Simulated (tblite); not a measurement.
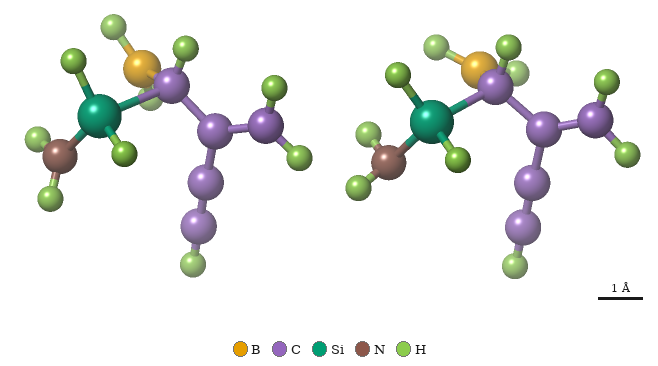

Two geometries of C$_{5}$H$_{10}$BNSi (charge +1, multiplicity 2), drawn at one scale. One is the start of a relaxation, the other its converged end. The picture is a ball-and-stick view, seen at a tilt.

All numbers below come from GFN2-xTB geometry optimisation, gas phase (tblite 0.8.0). 

Question: Which geometry has the lower energy?

Answer: The left one is the relaxed one. After 79 geometry steps the energy has fallen by 0.674 eV. An H atom moves most after the best rigid fit: 1.02 Å. Largest moves by element: H 1.02 Å, B 0.21 Å, C 0.18 Å, N 0.18 Å, Si 0.16 Å. Near-neighbour distances that change, for instance: C–Si 1.897 → 2.070 Å, N–Si 1.804 → 1.698 Å, C–C 1.319 → 1.365 Å, C–C 1.450 → 1.412 Å. Among the angles between lasting bonds that change: Si–N–H 109.5° → 123.6°, Si–N–H 111.1° → 124.2°, B–C–Si 111.8° → 99.1°. Among other motions, groups turn about B–C by about 35°. The run took 0.45 s on 1 thread of AMD EPYC 9B45, on a shared host.
